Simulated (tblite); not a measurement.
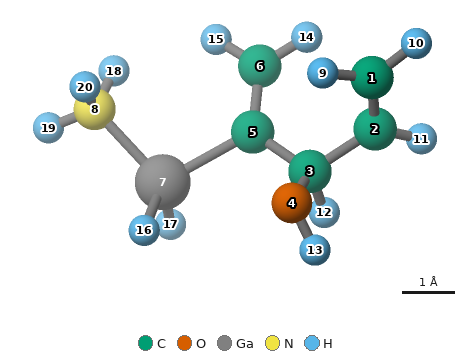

Fig. 1: The starting structure (ball-and-stick view, seen at a tilt; atoms are numbered from 1 in the order of the input). Sticks mark near contacts.

## Geometry relaxation, with input and output: C5H12GaNO (part 1 of 4)

System: C5H12GaNO.
Method: GFN2-xTB geometry optimisation, gas phase (tblite 0.8.0).

It belongs to a series of runs on one base structure; here: H on C replaced by vinyl.

**What the program printed**
```
step      E/eV     max force
  0    -677.06555    2.665
  1    -677.34232    1.790
  2    -677.46036    1.154
  3    -677.56448    0.726
  4    -677.63395    0.529
  5    -677.67867    0.577
  6    -677.71212    0.501
  7    -677.74615    0.457
  8    -677.78181    0.504
  9    -677.80909    0.463
 10    -677.83730    0.493
 11    -677.86610    0.380
 12    -677.89215    0.317
 13    -677.91134    0.398
 14    -677.92642    0.369
 15    -677.93962    0.332
 16    -677.94321    0.607
 17    -677.95759    0.302
 18    -677.96638    0.302
 19    -677.97923    0.263
 20    -677.98750    0.262
 21    -677.99880    0.304
 22    -678.01303    0.435
 23    -678.03401    0.481
 24    -678.05445    0.421
 25    -678.07505    0.416
 26    -678.09119    0.353
 27    -678.10388    0.270
 28    -678.11532    0.358
 29    -678.12846    0.412
 30    -678.14665    0.420
 31    -678.17176    0.449
 32    -678.19759    0.375
 33    -678.21579    0.257
 34    -678.22648    0.323
 35    -678.23607    0.287
 36    -678.24437    0.235
 37    -678.25585    0.186
 38    -678.26154    0.184
 39    -678.27009    0.201
 40    -678.27823    0.265
 41    -678.28791    0.251
 42    -678.29630    0.193
 43    -678.30487    0.202
 44    -678.31362    0.194
 45    -678.32197    0.200
 46    -678.32920    0.192
 47    -678.33485    0.147
 48    -678.33911    0.126
 49    -678.34304    0.139
 50    -678.34739    0.148
 51    -678.35180    0.149
 52    -678.35563    0.133
 53    -678.35883    0.186
 54    -678.36221    0.141
 55    -678.36677    0.140
 56    -678.37249    0.169
 57    -678.37703    0.150
 58    -678.38100    0.144
 59    -678.38479    0.143
 60    -678.38888    0.172
 61    -678.39259    0.132
 62    -678.39474    0.121
 63    -678.39636    0.129
 64    -678.39785    0.120
 65    -678.39963    0.086
 66    -678.40065    0.076
 67    -678.40144    0.084
 68    -678.40221    0.092
 69    -678.40325    0.068
 70    -678.40460    0.099
 71    -678.40618    0.112
 72    -678.40798    0.104
 73    -678.40987    0.108
 74    -678.41165    0.088
 75    -678.41294    0.117
 76    -678.41403    0.082
 77    -678.41509    0.082
 78    -678.41660    0.077
 79    -678.41776    0.083
 80    -678.41948    0.104
 81    -678.42169    0.141
 82    -678.42366    0.132
 83    -678.42590    0.094
 84    -678.42736    0.103
 85    -678.42904    0.095
 86    -678.43042    0.092
 87    -678.43330    0.156
 88    -678.43679    0.197
 89    -678.44043    0.296
 90    -678.44319    0.188
 91    -678.44631    0.220
 92    -678.44866    0.147
 93    -678.45114    0.084
 94    -678.45281    0.095
 95    -678.45433    0.130
 96    -678.45589    0.138
 97    -678.45811    0.248
 98    -678.46121    0.181
 99    -678.46473    0.189
100    -678.47005    0.184
101    -678.47298    0.166
102    -678.47608    0.167
103    -678.47945    0.136
104    -678.48208    0.095
105    -678.48404    0.140
106    -678.48626    0.152
107    -678.48872    0.143
108    -678.49217    0.122
109    -678.49697    0.146
110    -678.50112    0.169
111    -678.50403    0.140
112    -678.50718    0.113
113    -678.50931    0.131
114    -678.51064    0.149
115    -678.51229    0.100
116    -678.51422    0.093
117    -678.51646    0.122
118    -678.51832    0.099
119    -678.52024    0.093
120    -678.52161    0.079
121    -678.52249    0.061
122    -678.52309    0.097
123    -678.52385    0.072
124    -678.52476    0.079
125    -678.52549    0.065
126    -678.52603    0.057
127    -678.52644    0.041
128    -678.52677    0.037
129    -678.52709    0.047
130    -678.52743    0.063
131    -678.52771    0.050
132    -678.52792    0.033
133    -678.52808    0.027
134    -678.52824    0.033
135    -678.52842    0.039
136    -678.52856    0.032
137    -678.52875    0.037
138    -678.52892    0.041
139    -678.52907    0.035
140    -678.52917    0.027
141    -678.52923    0.014
142    -678.52931    0.022
143    -678.52940    0.027
144    -678.52950    0.028
145    -678.52960    0.020
146    -678.52969    0.019
147    -678.52977    0.022
148    -678.52984    0.029
149    -678.52991    0.028
150    -678.52998    0.023
151    -678.53007    0.021
152    -678.53016    0.024
153    -678.53025    0.025
154    -678.53035    0.028
155    -678.53046    0.027
156    -678.53060    0.034
157    -678.53074    0.031
158    -678.53087    0.032
159    -678.53097    0.028
160    -678.53104    0.017
161    -678.53109    0.016
162    -678.53112    0.014
163    -678.53115    0.016
164    -678.53119    0.015
165    -678.53124    0.020
166    -678.53129    0.022
167    -678.53134    0.016
168    -678.53138    0.012
169    -678.53142    0.014
170    -678.53145    0.016
171    -678.53148    0.012
172    -678.53150    0.009
```

**Trajectory as extended XYZ (Å, eV, eV/Å), 41 of the 173 frames kept, from step=0 to step=172**
```
20
Properties=species:S:1:pos:R:3:forces:R:3 step=0 energy=-677.06555
C    -2.6542    1.1235   -0.1795   -0.2810  -0.3390   0.1830
C    -2.4373   -0.1330    0.1962   -0.4680   0.9380  -0.2520
C    -1.1702   -0.7574   -0.3238   -1.3510  -1.5640   1.6830
O    -1.1591   -0.7792   -1.7216   -0.0790  -1.8610  -0.7540
C     0.0475   -0.1690    0.2888    0.9330   0.9950  -0.0160
C    -0.0058    0.8053    1.2013    0.3000  -0.3530  -0.2960
Ga    1.7992   -0.8910   -0.3399   -1.5610  -1.7720  -0.4990
N     3.0819    0.4793    0.1276    0.6900   1.4070  -0.0760
H    -1.8944    1.5471   -0.8375   -0.6580   0.2480   0.2490
H    -3.5403    1.6693    0.1493    0.5020   0.0030  -0.3470
H    -3.1197   -0.6689    0.8586    0.3740   0.0700  -0.2470
H    -1.2040   -1.8121    0.0700    0.3520   0.2440  -0.2590
H    -1.5484   -1.6816   -1.9581    0.6990   1.8330  -0.0150
H    -0.9183    1.2252    1.5618   -0.2870   0.2350   0.3160
H     0.9154    1.2062    1.6163   -0.1250   0.0510   0.1010
H     1.8225   -1.1964   -1.8892    0.3890   0.1080   0.3590
H     2.0659   -2.2024    0.5749    0.3060   0.4320  -0.3770
H     2.8837    0.8434    1.0833    0.2420  -0.1920  -0.6620
H     4.0461    0.1326    0.0814   -0.1190   0.2120   0.1030
H     2.9844    1.2694   -0.5629    0.1440  -0.6930   0.8030
20
Properties=species:S:1:pos:R:3:forces:R:3 step=4 energy=-677.63395
C    -2.6739    1.1284   -0.1837   -0.0600  -0.2110   0.0330
C    -2.4629   -0.1185    0.1878    0.0200   0.0170  -0.1190
C    -1.2167   -0.8021   -0.2577    0.3550  -0.0790  -0.1470
O    -1.1057   -0.8294   -1.6853    0.3700  -0.1960   0.0630
C     0.0508   -0.1289    0.2672   -0.3300  -0.2190   0.2200
C    -0.0007    0.8088    1.2031   -0.0830   0.2290   0.1700
Ga    1.6726   -1.0339   -0.3869   -0.2430   0.2440  -0.0350
N     3.1148    0.5082    0.1251   -0.3010  -0.4000  -0.1720
H    -1.9497    1.5829   -0.8260    0.0220   0.2930  -0.2100
H    -3.5241    1.6899    0.1257   -0.3300   0.2470   0.0440
H    -3.1051   -0.6650    0.8483   -0.2970  -0.0810   0.1940
H    -1.1804   -1.8501    0.0805   -0.0310   0.0220   0.2940
H    -1.5386   -1.6331   -1.9967   -0.0220   0.2290  -0.1010
H    -0.9218    1.2327    1.5855    0.0780  -0.0530   0.1020
H     0.9083    1.2204    1.6269   -0.0450   0.0930  -0.0530
H     1.8670   -1.1917   -1.8710    0.2820  -0.1170  -0.3950
H     2.1012   -2.1723    0.5423    0.2340  -0.2470   0.0490
H     2.9027    0.8446    1.0596    0.0830   0.0400   0.0720
H     4.0617    0.1510    0.0897    0.2040   0.0910   0.0060
H     2.9954    1.2687   -0.5374    0.0930   0.0990  -0.0150
20
Properties=species:S:1:pos:R:3:forces:R:3 step=9 energy=-677.80909
C    -2.7086    1.1304   -0.1981   -0.0460   0.0220  -0.0660
C    -2.4903   -0.1257    0.1616    0.0100   0.0510  -0.1320
C    -1.2179   -0.8307   -0.2337    0.0410   0.1590   0.1730
O    -0.9569   -0.9000   -1.6456    0.0740  -0.1080   0.4440
C     0.0131   -0.1460    0.3386    0.0290   0.0430  -0.0030
C    -0.0204    0.8360    1.2292   -0.0620  -0.1280   0.0630
Ga    1.5863   -1.0639   -0.4425    0.4030  -0.1290  -0.1100
N     3.1054    0.4695    0.1035    0.0740   0.0610   0.0060
H    -2.0089    1.6436   -0.8444   -0.0840  -0.1300   0.0140
H    -3.5606    1.7168    0.1142   -0.0050  -0.2150   0.0170
H    -3.1430   -0.6571    0.8536    0.0890   0.1400  -0.2430
H    -1.1862   -1.8594    0.1673   -0.2210   0.0100   0.0620
H    -1.5464   -1.5540   -2.0406    0.0120   0.1530  -0.0050
H    -0.9320    1.2416    1.6419   -0.0590   0.0760   0.0670
H     0.8981    1.2570    1.6157   -0.0410   0.0690  -0.0080
H     1.9622   -1.2191   -1.9430    0.0050   0.0120   0.1340
H     2.1698   -2.2067    0.5153   -0.1140   0.1290  -0.2870
H     2.9309    0.8297    1.0367   -0.1450  -0.0870   0.1990
H     4.0784    0.1839    0.0882    0.1400  -0.2240  -0.0940
H     3.0216    1.2645   -0.5212   -0.1000   0.1000  -0.2300
20
Properties=species:S:1:pos:R:3:forces:R:3 step=13 energy=-677.91134
C    -2.7393    1.1338   -0.2267    0.0390   0.0100  -0.0940
C    -2.4974   -0.1167    0.1189    0.1530   0.0140   0.1300
C    -1.2118   -0.8344   -0.1797    0.0950  -0.1780   0.0390
O    -0.8479   -0.9788   -1.5558   -0.0480  -0.0460  -0.1130
C     0.0188   -0.1589    0.3940    0.1180   0.0520  -0.0490
C    -0.0427    0.8350    1.2701    0.1180   0.0520   0.0070
Ga    1.6225   -1.0677   -0.4872   -0.3170   0.1920   0.1450
N     3.1239    0.4704    0.0921   -0.0150  -0.0340  -0.0600
H    -2.0550    1.6573   -0.8648    0.0940   0.1470  -0.1530
H    -3.6002    1.6797    0.1139   -0.1410  -0.0530  -0.0710
H    -3.1595   -0.6255    0.8037   -0.0910  -0.1190  -0.0290
H    -1.2518   -1.8474    0.2511   -0.1110  -0.0780   0.1480
H    -1.5370   -1.4505   -2.0482    0.1290   0.1380   0.1750
H    -0.9507    1.2593    1.6917    0.0920  -0.1540  -0.0970
H     0.8768    1.2965    1.6045   -0.0270   0.0730   0.1310
H     2.0256   -1.2354   -1.9735   -0.0400   0.1120   0.0510
H     2.1877   -2.2137    0.4336   -0.0270  -0.0290  -0.1080
H     2.9198    0.7863    1.0416    0.0230  -0.0460  -0.1510
H     4.0936    0.1607    0.0631   -0.0630  -0.0070  -0.0240
H     3.0192    1.2606   -0.5453    0.0190  -0.0450   0.1220
20
Properties=species:S:1:pos:R:3:forces:R:3 step=17 energy=-677.95759
C    -2.7481    1.1352   -0.2570    0.0800  -0.0440  -0.0040
C    -2.4803   -0.1073    0.1144   -0.0360   0.0170  -0.0150
C    -1.1956   -0.8554   -0.1397   -0.0720   0.1300   0.0720
O    -0.7912   -1.0275   -1.5044    0.0480   0.0200   0.1330
C     0.0329   -0.1551    0.4175   -0.0400  -0.0710   0.1440
C    -0.0345    0.8403    1.2897    0.0410   0.0420  -0.0190
Ga    1.5873   -1.0553   -0.4989    0.0910   0.0020  -0.1000
N     3.1294    0.4581    0.0750   -0.0900  -0.1090  -0.0410
H    -2.0742    1.6886   -0.8956   -0.0790  -0.0270   0.0720
H    -3.6367    1.6480    0.0925    0.1260  -0.1290  -0.2420
H    -3.1772   -0.6250    0.7670    0.0680   0.0200  -0.0560
H    -1.2995   -1.8575    0.3198    0.1340   0.1040   0.0090
H    -1.5148   -1.3767   -2.0327   -0.0870  -0.0680  -0.0450
H    -0.9490    1.2428    1.7053   -0.0620  -0.0840   0.0030
H     0.8648    1.3340    1.6239    0.0930   0.0590   0.0780
H     2.0519   -1.2201   -1.9742   -0.1460   0.1800   0.0540
H     2.1927   -2.2189    0.3676   -0.0880  -0.0440  -0.0120
H     2.9181    0.7575    1.0246    0.0300  -0.0210  -0.0100
H     4.0972    0.1458    0.0449   -0.0560  -0.0020  -0.0370
H     3.0218    1.2592   -0.5427    0.0450   0.0250   0.0170
20
Properties=species:S:1:pos:R:3:forces:R:3 step=22 energy=-678.01303
C    -2.7293    1.1206   -0.3031   -0.1210   0.0260  -0.0920
C    -2.4546   -0.1045    0.1072   -0.0370   0.0420  -0.0080
C    -1.1695   -0.8487   -0.0684    0.0600  -0.0890  -0.0600
O    -0.7499   -1.0690   -1.4236   -0.1990  -0.0750  -0.2830
C     0.0651   -0.1607    0.4828    0.1350   0.0740  -0.0680
C    -0.0075    0.8619    1.3209   -0.0900  -0.0560   0.1400
Ga    1.5743   -1.0337   -0.5110   -0.0970  -0.0090   0.0150
N     3.1084    0.4253    0.0434    0.1240   0.1620   0.0780
H    -2.0810    1.7174   -0.9219    0.1520  -0.1050   0.0490
H    -3.6664    1.5727   -0.0287   -0.0940   0.0840  -0.1030
H    -3.1832   -0.6267    0.7129   -0.0470   0.0080   0.0630
H    -1.3003   -1.8351    0.4060    0.1710  -0.0280   0.0940
H    -1.4995   -1.3184   -1.9943    0.2990   0.0410   0.3130
H    -0.9576    1.1926    1.7137   -0.0200   0.2080   0.1500
H     0.8709    1.3875    1.6783   -0.0950  -0.0660  -0.0340
H     2.0033   -1.1089   -1.9700   -0.0550   0.1280  -0.2670
H     2.1442   -2.2400    0.2817    0.0020  -0.1460   0.0460
H     2.9187    0.7081    1.0036   -0.0090  -0.0570   0.0230
H     4.0748    0.1079    0.0023   -0.0410  -0.0750  -0.0430
H     3.0340    1.2623   -0.5347   -0.0370  -0.0650  -0.0130
20
Properties=species:S:1:pos:R:3:forces:R:3 step=26 energy=-678.09119
C    -2.7325    1.0969   -0.3803    0.0710  -0.1300  -0.0320
C    -2.4380   -0.1061    0.0935    0.0300   0.0510   0.1370
C    -1.1201   -0.8389    0.0023   -0.1180   0.0890   0.0050
O    -0.7036   -1.1010   -1.3532    0.1520   0.0210   0.2200
C     0.1141   -0.1368    0.5484   -0.2780   0.1370  -0.1690
C    -0.0053    0.8737    1.3968   -0.0230   0.0010  -0.0160
Ga    1.5431   -1.0363   -0.5394   -0.0380   0.1750  -0.1940
N     3.1035    0.4142    0.0260   -0.0240  -0.1560  -0.0020
H    -2.0370    1.7146   -0.9301    0.0240  -0.1950   0.0130
H    -3.7187    1.5167   -0.2312    0.1480  -0.0350  -0.0210
H    -3.1946   -0.6249    0.6746    0.0380  -0.0280  -0.0850
H    -1.2156   -1.8094    0.5226   -0.0680   0.0740  -0.0380
H    -1.4662   -1.2914   -1.9066   -0.0760  -0.1290  -0.0710
H    -0.9715    1.1918    1.7694    0.0840   0.1150   0.1150
H     0.8576    1.4267    1.7406   -0.0370  -0.0030   0.1080
H     1.9024   -0.9123   -2.0396   -0.0240  -0.0420   0.0730
H     2.0725   -2.3078    0.1980   -0.0080  -0.0170  -0.1590
H     2.9224    0.6406    1.0002    0.0880   0.0640   0.0150
H     4.0418    0.0385   -0.0620    0.0830   0.0170   0.0310
H     3.0408    1.2620   -0.5331   -0.0230  -0.0080   0.0700
20
Properties=species:S:1:pos:R:3:forces:R:3 step=30 energy=-678.14665
C    -2.7171    1.0568   -0.4410    0.0310   0.0940   0.0390
C    -2.4223   -0.1041    0.1147   -0.2010  -0.1540  -0.2020
C    -1.1089   -0.8168    0.0568    0.0800  -0.0490  -0.0100
O    -0.6749   -1.1289   -1.2793   -0.1790  -0.0360  -0.2340
C     0.1051   -0.0770    0.5547    0.2600   0.0440   0.2040
C    -0.0073    0.8938    1.4469   -0.0110   0.1920   0.0330
Ga    1.5024   -0.9903   -0.5875   -0.0580  -0.0420   0.1810
N     3.1007    0.3769    0.0163    0.0910   0.0730   0.0800
H    -1.9856    1.6621   -0.9441    0.1110  -0.0350  -0.1390
H    -3.7142    1.4631   -0.3784    0.0560   0.0330   0.0270
H    -3.2009   -0.6407    0.6313   -0.1500  -0.1130   0.1430
H    -1.1842   -1.7723    0.5979   -0.0830   0.0190   0.1320
H    -1.4358   -1.3018   -1.8461    0.0260  -0.1510  -0.0460
H    -0.9607    1.2168    1.8392   -0.1080  -0.0090   0.1430
H     0.8416    1.4500    1.8145    0.1160  -0.0010  -0.0190
H     1.8226   -0.7830   -2.0716    0.0590  -0.0370  -0.1070
H     2.0097   -2.3433    0.0820   -0.1310   0.2920  -0.2720
H     2.9501    0.6056    0.9969    0.0780  -0.0670   0.0160
H     4.0360   -0.0056   -0.0979    0.0020   0.0560   0.0290
H     3.0387    1.2493   -0.5085    0.0110  -0.1090   0.0000
20
Properties=species:S:1:pos:R:3:forces:R:3 step=34 energy=-678.22648
C    -2.6811    1.0079   -0.5036    0.0590  -0.0240  -0.1050
C    -2.4471   -0.1401    0.1016    0.0730  -0.0120   0.0150
C    -1.0975   -0.7851    0.1132   -0.0870  -0.1360  -0.0130
O    -0.6735   -1.1625   -1.2191    0.1990   0.0680   0.1010
C     0.1052    0.0151    0.5922   -0.1890  -0.1470   0.0130
C    -0.0181    0.9643    1.5137    0.0750  -0.1600   0.0250
Ga    1.4477   -0.9113   -0.6278   -0.1480   0.2210  -0.1090
N     3.1170    0.3307    0.0282    0.0580   0.0340   0.0470
H    -1.8900    1.5551   -0.9931   -0.0560  -0.0340  -0.0020
H    -3.6699    1.4126   -0.5451   -0.1970   0.2560  -0.0010
H    -3.2369   -0.6862    0.6065    0.0240   0.1030  -0.0510
H    -1.1687   -1.7053    0.7099    0.1310  -0.0650   0.1030
H    -1.4101   -1.3837   -1.7954   -0.1460  -0.1340   0.0440
H    -0.9597    1.2575    1.9714    0.0530  -0.1220  -0.0810
H     0.8500    1.4763    1.9058    0.0170   0.1180  -0.1030
H     1.7368   -0.6462   -2.1250    0.0540   0.0820   0.0560
H     1.8948   -2.3081   -0.1429   -0.0360  -0.0010   0.0340
H     3.0148    0.5550    1.0130    0.0130  -0.0810   0.1530
H     4.0469   -0.0429   -0.1281    0.0990  -0.0280  -0.0170
H     3.0345    1.2077   -0.4782    0.0050   0.0610  -0.1100
```

Timing: the GFN2-xTB geometry optimisation behind this (20 atoms in its input) took 5 s of wall time on one thread of Intel Xeon at 2.5 GHz, with a peak memory of 0.18 GiB. The host was shared with other jobs.
